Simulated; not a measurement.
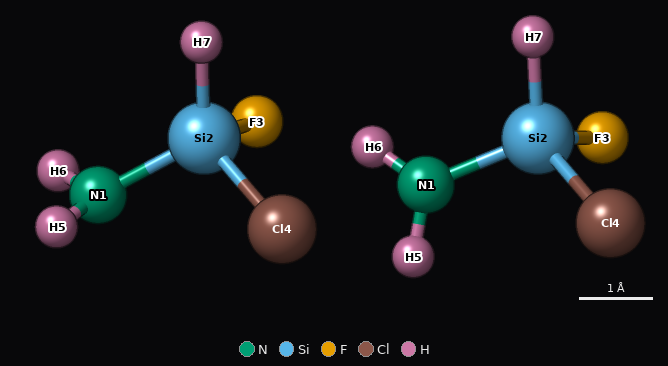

Two geometries of SiNH₃ClF, drawn at one scale. One is the start of a relaxation, the other its converged end. The picture is a ball-and-stick view, seen from a free direction.

These are results of RKS PBE0-D4/def2-TZVP, not measurements. (force threshold 0.005 eV/Å; at most 150 steps)

Q: Which of the two is the end point?

A: The right one is the relaxed one. The start comes from GFN2-xTB. The largest move after the best rigid fit is that of H5, 0.75 Å. By element the largest moves are H 0.75 Å, F 0.27 Å, N 0.22 Å, Cl 0.19 Å, Si 0.06 Å. Some distances before and after: Si2–Cl4 1.997 → 2.039 Å, N1–Si2 1.708 → 1.685 Å, Si2–H7 1.450 → 1.471 Å, Si2–F3 1.607 → 1.593 Å. Among the angles between lasting bonds that change: N1–Si2–F3 103.9° → 114.5°, N1–Si2–H7 119.6° → 110.7°, F3–Si2–Cl4 110.0° → 105.8°. The energy falls by 9.31 kJ/mol in 14 accepted moves (15 points after the start). The largest force component goes from 1.2 to 0.00059 eV/Å. The line search rejected the trial step at point 8 of the run, counted from 0. The run took of the order of 90 core-seconds on a shared host.
